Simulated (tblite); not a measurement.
Run report: C₄H₇F₂N (charge +1), geometry relaxation (part 1 of 4)

C₄H₇F₂N, charge +1, multiplicity 2, computed with GFN2-xTB geometry optimisation, gas phase (tblite 0.8.0).

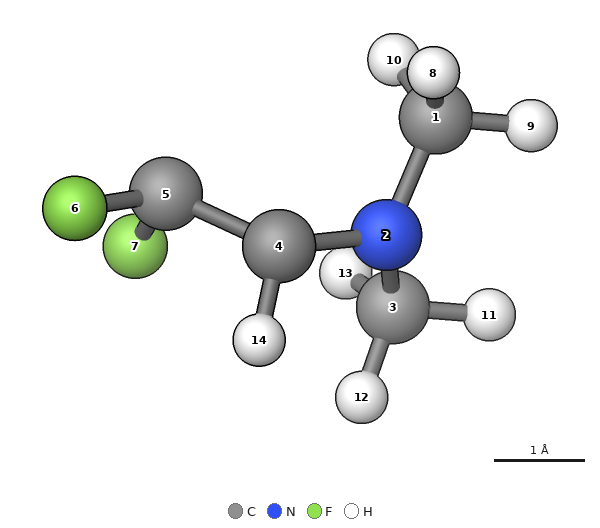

Figure 1. The input geometry (ball-and-stick view, seen at a tilt; atoms are numbered from 1 in the order of the input). Bond lengths as drawn: C–C 1.50 Å, C–F 1.32 to 1.36 Å, C–H 1.09 to 1.13 Å and C–N 1.41 to 1.43 Å.

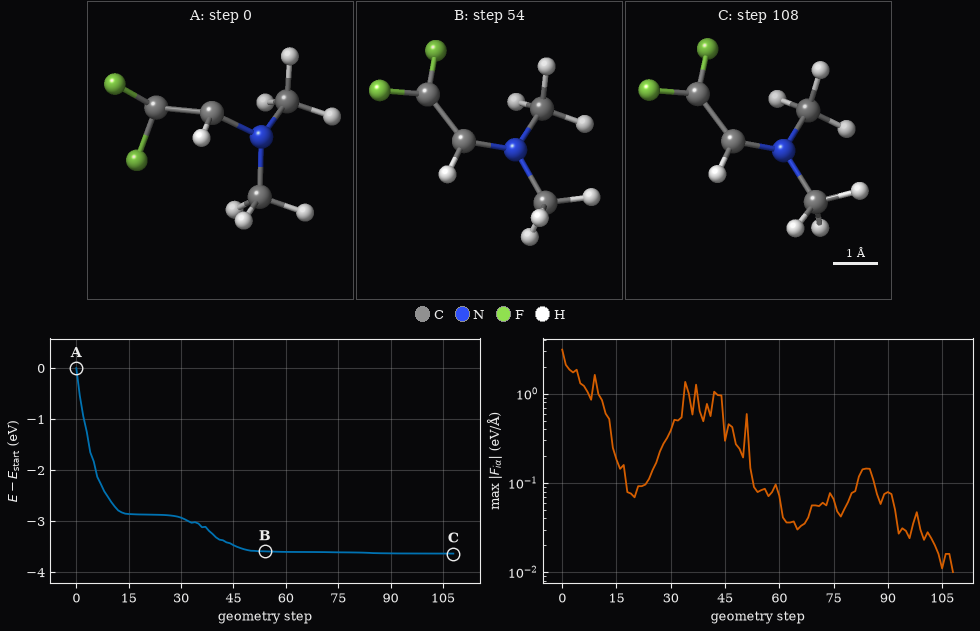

Figure 2. Frames of the relaxation (ball-and-stick view, seen at a tilt) above the curves, on which the letters mark them (steps are counted from 0).

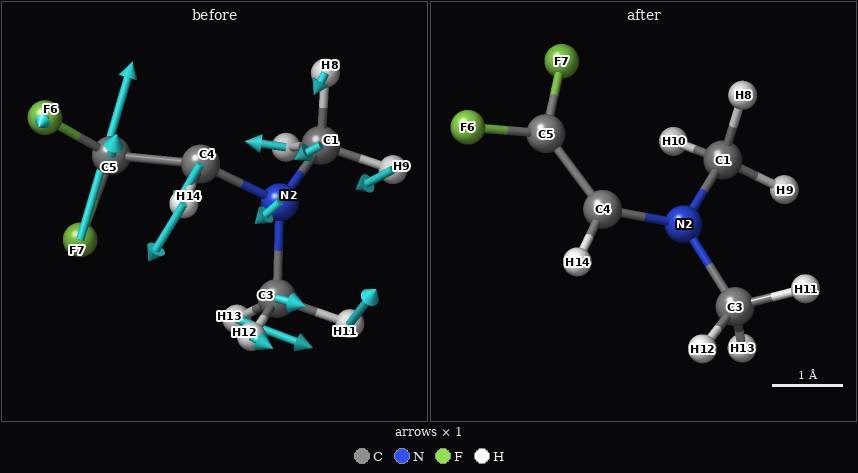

Figure 3. Before (left) and after (right) the relaxation, at one scale (ball-and-stick view, seen at a tilt). The teal arrows give the displacements, at true length. The largest move after the best rigid fit is that of F7, 2.68 Å. By element the largest moves are F 2.68 Å, H 1.19 Å, C 0.83 Å, N 0.55 Å. Among the contacts that change: C4–C5 1.504 → 1.370 Å, N2–C4 1.435 → 1.333 Å, C5–F7 1.361 → 1.306 Å, C3–H11 1.127 → 1.094 Å. Among the angles that change: C4–C5–F7 111.2° → 126.2°, C4–C5–F6 111.9° → 121.6°, N2–C4–C5 118.3° → 127.2°. The energy falls by 3.632 eV in 108 geometry steps. The largest force component goes from 3.1 to 0.01 eV/Å. (Atoms are counted from 1 in the order of the input.)

These pictures come from the run below.

**Input**
```
{"job": {"kind": "relax", "xc": "GFN2-xTB", "basis": "xTB"}, "charge": 1, "multiplicity": 2}
C     -1.355600    -0.976000    -0.043500
N     -0.644200     0.194800     0.377600
C     -0.867400     1.374900    -0.357200
C      0.699500    -0.013100     0.835900
C      1.747300    -0.389100    -0.175700
F      2.930000    -0.573500     0.385700
F      1.898300     0.585800    -1.113700
H     -1.180900    -1.804400     0.650900
H     -2.442100    -0.752800    -0.017200
H     -1.130900    -1.314200    -1.058500
H     -1.971100     1.602300    -0.352100
H     -0.369200     2.229600     0.095800
H     -0.581300     1.327400    -1.406300
H      1.083700     0.876400     1.353300
```

The first line tells a small driver script what to run in tblite; the rest is the geometry in Å.

Launch command:
```bash
OMP_NUM_THREADS=1 python <driver script> task.json out
```

**The program's output**
```
step      E/eV     max force
  0    -650.24959    3.642
  1    -650.78889    2.772
  2    -651.19416    2.630
  3    -651.49787    2.041
  4    -651.89870    1.881
  5    -652.07787    1.529
  6    -652.37938    1.473
  7    -652.51608    1.574
  8    -652.66164    1.157
  9    -652.76514    1.638
 10    -652.87071    1.307
 11    -652.96076    0.992
 12    -653.03737    0.747
 13    -653.07566    0.614
 14    -653.10005    0.319
 15    -653.10699    0.203
 16    -653.11053    0.147
 17    -653.11364    0.185
 18    -653.11563    0.107
 19    -653.11673    0.081
 20    -653.11783    0.094
 21    -653.11918    0.110
 22    -653.12061    0.112
 23    -653.12196    0.110
 24    -653.12350    0.124
 25    -653.12597    0.145
 26    -653.13006    0.193
 27    -653.13638    0.235
 28    -653.14523    0.315
 29    -653.15815    0.370
 30    -653.17818    0.425
 31    -653.20838    0.550
 32    -653.24385    0.583
 33    -653.27870    0.569
 34    -653.26710    1.607
 35    -653.29433    1.238
 36    -653.36628    0.717
 37    -653.35745    1.469
 38    -653.43704    0.738
 39    -653.49574    0.681
 40    -653.56408    0.963
 41    -653.60942    0.629
 42    -653.62170    1.338
 43    -653.66190    1.038
 44    -653.67906    1.051
 45    -653.71732    0.323
 46    -653.74858    0.571
 47    -653.77394    0.540
 48    -653.79644    0.349
 49    -653.81350    0.303
 50    -653.82680    0.275
 51    -653.82894    0.605
 52    -653.83498    0.164
 53    -653.83672    0.106
 54    -653.83836    0.108
 55    -653.84078    0.118
 56    -653.84256    0.119
 57    -653.84516    0.094
 58    -653.84707    0.083
 59    -653.84865    0.097
 60    -653.84953    0.073
 61    -653.85003    0.045
 62    -653.85036    0.046
 63    -653.85063    0.043
 64    -653.85085    0.045
 65    -653.85104    0.042
 66    -653.85125    0.036
 67    -653.85153    0.040
 68    -653.85190    0.055
 69    -653.85235    0.064
 70    -653.85285    0.061
 71    -653.85346    0.059
 72    -653.85436    0.072
 73    -653.85564    0.071
 74    -653.85691    0.080
 75    -653.85767    0.082
 76    -653.85820    0.057
 77    -653.85873    0.052
 78    -653.85932    0.062
 79    -653.86012    0.064
 80    -653.86113    0.089
 81    -653.86218    0.118
 82    -653.86357    0.156
 83    -653.86608    0.168
 84    -653.86871    0.146
 85    -653.87261    0.183
 86    -653.87385    0.122
 87    -653.87532    0.077
 88    -653.87617    0.065
 89    -653.87685    0.083
 90    -653.87785    0.080
 91    -653.87876    0.084
 92    -653.87948    0.058
 93    -653.87979    0.038
 94    -653.87996    0.041
 95    -653.88013    0.039
 96    -653.88036    0.035
 97    -653.88060    0.039
 98    -653.88078    0.054
 99    -653.88094    0.037
100    -653.88113    0.026
101    -653.88133    0.031
102    -653.88157    0.028
103    -653.88169    0.027
104    -653.88174    0.022
105    -653.88177    0.015
106    -653.88180    0.016
107    -653.88184    0.016
108    -653.88187    0.010
```

**Trajectory as extended XYZ (Å, eV, eV/Å), 57 of the 109 frames kept, from step=0 to step=108**
```
14
Properties=species:S:1:pos:R:3:forces:R:3 step=0 energy=-650.24959
C    -1.3556   -0.9760   -0.0435   -0.6830  -0.0040   0.5930
N    -0.6442    0.1948    0.3776    3.1280  -1.8320  -0.3550
C    -0.8674    1.3749   -0.3572   -2.0400   1.3940   0.7230
C     0.6995   -0.0131    0.8359   -1.6110   1.0960  -2.9510
C     1.7473   -0.3891   -0.1757    0.5090   2.6450   2.2630
F     2.9300   -0.5735    0.3857   -0.6550  -0.4450  -0.6680
F     1.8983    0.5858   -1.1137   -0.5460  -2.0420   0.0270
H    -1.1809   -1.8044    0.6509    0.0940   0.1160  -0.1480
H    -2.4421   -0.7528   -0.0172    0.4550  -0.0430  -0.0780
H    -1.1309   -1.3142   -1.0585    0.1260   0.1070  -0.0620
H    -1.9711    1.6023   -0.3521    0.8060  -0.1220  -0.0030
H    -0.3692    2.2296    0.0958    0.1310   0.1070  -0.0150
H    -0.5813    1.3274   -1.4063    0.2780  -0.2750  -0.1030
H     1.0837    0.8764    1.3533    0.0090  -0.7010   0.7770
14
Properties=species:S:1:pos:R:3:forces:R:3 step=2 energy=-651.19416
C    -1.3678   -0.9817   -0.0324    0.4350  -0.1800  -0.3780
N    -0.5728    0.1490    0.3388   -1.8670   1.0620  -1.5180
C    -0.9179    1.4093   -0.3333    1.0140  -0.5830  -0.2070
C     0.6819    0.0349    0.7329    1.0610   0.5530   0.9210
C     1.7542   -0.2805   -0.0833    0.9020   1.1120   0.2740
F     2.9180   -0.5949    0.3679    0.2880  -0.2670   0.1950
F     1.8760    0.5011   -1.1284   -0.1130  -1.2560  -1.5350
H    -1.1779   -1.8033    0.6470    0.0610  -0.2010   0.1010
H    -2.4287   -0.7500   -0.0182   -0.0360   0.2320   0.0900
H    -1.1285   -1.3096   -1.0557   -0.0680  -0.0860   0.0650
H    -1.9586    1.6000   -0.3485   -0.9920   0.1460   0.2240
H    -0.3654    2.2370    0.0972   -0.0770   0.1700   0.1510
H    -0.5750    1.3175   -1.3977   -0.2220   0.0700   0.6270
H     1.0785    0.8392    1.3887   -0.3850  -0.7740   0.9890
14
Properties=species:S:1:pos:R:3:forces:R:3 step=4 energy=-651.89870
C    -1.3582   -0.9959   -0.0429    0.1610   0.4270  -0.0950
N    -0.5809    0.1694    0.2156    0.2530   0.2420   0.5970
C    -0.9287    1.4167   -0.3248   -0.4590   0.5180  -0.3880
C     0.6914    0.1192    0.6963    0.6330  -0.2080   1.1310
C     1.8296   -0.0936    0.0097    0.0580  -0.2630  -1.8620
F     2.9335   -0.6325    0.3660    0.3610   0.5430   0.3900
F     1.8486    0.3198   -1.2539    0.1640  -1.0950  -0.3770
H    -1.1684   -1.8137    0.6495    0.2000   0.1100   0.0230
H    -2.4159   -0.7332   -0.0138   -0.0210   0.0250   0.0310
H    -1.1302   -1.3153   -1.0545   -0.0720  -0.4770  -0.3940
H    -1.9985    1.6066   -0.3304   -0.1020   0.0980   0.0850
H    -0.3673    2.2537    0.1096   -0.2610  -0.2020   0.0720
H    -0.5822    1.3163   -1.3562   -0.1480   0.5640  -0.5460
H     1.0432    0.7506    1.5049   -0.7690  -0.2810   1.3330
14
Properties=species:S:1:pos:R:3:forces:R:3 step=6 energy=-652.37938
C    -1.3384   -0.9781   -0.0556    0.2060   0.2600   0.0970
N    -0.5622    0.2002    0.1837    0.8590  -0.1270   0.8050
C    -0.9571    1.4472   -0.3422   -0.0480  -0.1640   0.0920
C     0.7518    0.1603    0.7260    0.2410   0.1380  -0.7410
C     1.8725   -0.0080   -0.0399   -0.7930  -1.2260   0.1920
F     2.9565   -0.6064    0.3856   -0.1100   1.1450  -0.1840
F     1.8406    0.1308   -1.3543   -0.0050  -0.5260   0.3040
H    -1.1480   -1.8072    0.6490    0.2190   0.4980  -0.2410
H    -2.4073   -0.7208   -0.0096    0.2770  -0.0080  -0.0610
H    -1.1371   -1.3502   -1.0759   -0.0570  -0.0790   0.1480
H    -2.0359    1.6187   -0.3139    0.1380   0.0190  -0.0600
H    -0.3873    2.2536    0.1227   -0.2250   0.1020   0.0170
H    -0.5991    1.3582   -1.3702   -0.2630   0.6210  -0.5950
H     0.9668    0.6698    1.6699   -0.4370  -0.6520   0.2270
14
Properties=species:S:1:pos:R:3:forces:R:3 step=8 energy=-652.66164
C    -1.3111   -0.9506   -0.0596    0.1950   0.0500   0.0690
N    -0.5267    0.2203    0.2106   -0.2760  -0.0100  -0.4020
C    -0.9653    1.4518   -0.3528    0.3470  -0.1760   0.1320
C     0.7963    0.1828    0.7290   -0.8570   0.2770  -0.1290
C     1.8526   -0.0476   -0.0725   -0.0320  -0.7780   0.3380
F     2.9747   -0.5220    0.3913    0.2330   0.7420  -0.1970
F     1.8385    0.0030   -1.3973   -0.2740  -0.3470   0.7050
H    -1.1223   -1.7756    0.6372    0.2660   0.2510  -0.0190
H    -2.3868   -0.7131   -0.0105    0.3710   0.1270  -0.0550
H    -1.1439   -1.3738   -1.0793    0.0930   0.3170   0.3740
H    -2.0485    1.6252   -0.3083    0.2990  -0.1880  -0.0510
H    -0.4139    2.2581    0.1301   -0.1460   0.2440  -0.0600
H    -0.6277    1.4208   -1.4107   -0.3310   0.3090   0.1080
H     0.9001    0.5888    1.7678    0.1130  -0.8160  -0.8120
14
Properties=species:S:1:pos:R:3:forces:R:3 step=10 energy=-652.87071
C    -1.2820   -0.9264   -0.0579   -0.0880  -0.1400  -0.0500
N    -0.5143    0.2326    0.2172   -0.8230   0.2180  -0.9920
C    -0.9551    1.4482   -0.3547    0.0970   0.3940  -0.1830
C     0.7848    0.2018    0.7137   -0.2900  -0.2810   0.4890
C     1.8193   -0.1364   -0.0615    0.4320   0.1300  -0.2270
F     3.0029   -0.4113    0.3849    0.2470   0.2400   0.1110
F     1.8223   -0.0982   -1.3927   -0.4400  -0.3930   0.7740
H    -1.0871   -1.7371    0.6287    0.3130  -0.1820   0.3720
H    -2.3506   -0.7011   -0.0148    0.0160   0.2020   0.0170
H    -1.1423   -1.3717   -1.0608    0.2570   0.3010   0.0050
H    -2.0343    1.6174   -0.3087    0.0570  -0.2370   0.0280
H    -0.4416    2.2750    0.1312    0.0400   0.2220  -0.0240
H    -0.6677    1.4858   -1.4377   -0.1460  -0.0080   0.4670
H     0.8617    0.4894    1.7882    0.3270  -0.4650  -0.7880
14
Properties=species:S:1:pos:R:3:forces:R:3 step=12 energy=-653.03737
C    -1.2726   -0.9239   -0.0572   -0.1620  -0.0340   0.0300
N    -0.5299    0.2481    0.1568    0.4370  -0.0750   0.0840
C    -0.9530    1.4742   -0.3620   -0.2050   0.2910  -0.0240
C     0.7603    0.2001    0.6986    0.0790  -0.5060   0.2410
C     1.8178   -0.1566   -0.0322    0.3800   0.2360  -0.5980
F     3.0356   -0.3310    0.3872   -0.2560   0.1300   0.1540
F     1.7798   -0.2069   -1.3633   -0.2170  -0.2600   0.6000
H    -1.0442   -1.7218    0.6452    0.1770   0.0430   0.1820
H    -2.3283   -0.6807   -0.0162   -0.3610  -0.0070   0.0550
H    -1.1243   -1.3528   -1.0517    0.1960  -0.0380  -0.3230
H    -2.0270    1.5994   -0.3059   -0.3620   0.0120   0.0430
H    -0.4543    2.3031    0.1323    0.1080   0.1440   0.0450
H    -0.6997    1.5260   -1.4275    0.0910   0.1270  -0.2400
H     0.8557    0.3909    1.7710    0.0920  -0.0640  -0.2500
14
Properties=species:S:1:pos:R:3:forces:R:3 step=14 energy=-653.10005
C    -1.2708   -0.9204   -0.0585   -0.0550   0.0760  -0.0360
N    -0.5179    0.2572    0.1271    0.2190  -0.1080   0.2050
C    -0.9610    1.4987   -0.3672   -0.0450  -0.1030   0.0460
C     0.7630    0.1763    0.6970   -0.0210  -0.2350  -0.0190
C     1.8268   -0.1517   -0.0352    0.1760   0.1260   0.0540
F     3.0478   -0.2745    0.3983   -0.2480   0.0260  -0.0010
F     1.7470   -0.2990   -1.3390    0.0430  -0.1160  -0.0500
H    -1.0100   -1.7063    0.6606   -0.0090   0.2190  -0.0760
H    -2.3311   -0.6701   -0.0138   -0.1310  -0.1580   0.0410
H    -1.1062   -1.3473   -1.0613    0.0570  -0.0220  -0.0310
H    -2.0443    1.5921   -0.3004   -0.0950   0.0540   0.0440
H    -0.4595    2.3263    0.1363   -0.0100   0.0040  -0.0190
H    -0.7162    1.5625   -1.4372    0.0470   0.1460  -0.1280
H     0.8486    0.3241    1.7684    0.0710   0.0900  -0.0300
14
Properties=species:S:1:pos:R:3:forces:R:3 step=15 energy=-653.10699
C    -1.2724   -0.9191   -0.0598   -0.0280   0.0770  -0.0470
N    -0.5130    0.2562    0.1277   -0.0150  -0.0460   0.0890
C    -0.9630    1.4994   -0.3670    0.0220  -0.1090   0.0230
C     0.7653    0.1679    0.6983   -0.0040  -0.1400  -0.0860
C     1.8322   -0.1447   -0.0369   -0.1590   0.0650   0.0800
F     3.0437   -0.2713    0.4005    0.0630   0.0090   0.0520
F     1.7446   -0.3095   -1.3376    0.0770  -0.0790  -0.1000
H    -1.0073   -1.7013    0.6612   -0.0270   0.1830  -0.0830
H    -2.3359   -0.6724   -0.0123   -0.0320  -0.1510   0.0220
H    -1.1031   -1.3477   -1.0641    0.0260   0.0130   0.0470
H    -2.0499    1.5929   -0.2986    0.0430   0.0210   0.0370
H    -0.4594    2.3286    0.1365   -0.0520  -0.0430  -0.0420
H    -0.7158    1.5679   -1.4405    0.0040   0.1150   0.0000
H     0.8498    0.3213    1.7678    0.0810   0.0840   0.0080
14
Properties=species:S:1:pos:R:3:forces:R:3 step=17 energy=-653.11364
C    -1.2748   -0.9142   -0.0629   -0.0350  -0.0060  -0.0270
N    -0.5124    0.2543    0.1336   -0.1590   0.0540  -0.0770
C    -0.9623    1.4950   -0.3664    0.0260   0.0210  -0.0180
C     0.7648    0.1549    0.6986   -0.0740   0.0190   0.0150
C     1.8309   -0.1428   -0.0382    0.0190  -0.0400  -0.0120
F     3.0422   -0.2663    0.4040    0.0420   0.0130   0.0270
F     1.7477   -0.3188   -1.3385    0.0690  -0.0530  -0.0530
H    -1.0065   -1.6887    0.6578   -0.0050   0.0160   0.0130
H    -2.3408   -0.6819   -0.0106   -0.0240  -0.0790  -0.0120
H    -1.0995   -1.3471   -1.0637    0.0130   0.0290   0.0180
H    -2.0501    1.5940   -0.2958    0.0880  -0.0240   0.0250
H    -0.4625    2.3275    0.1344   -0.0250  -0.0340  -0.0090
H    -0.7158    1.5781   -1.4428   -0.0140   0.0280   0.0990
H     0.8551    0.3241    1.7656    0.0790   0.0560   0.0100
```

The GFN2-xTB geometry optimisation behind this (14 atoms in its input) took 0.57 s of wall time on one thread of Arm Neoverse V1. The host was shared, so the time is rough.
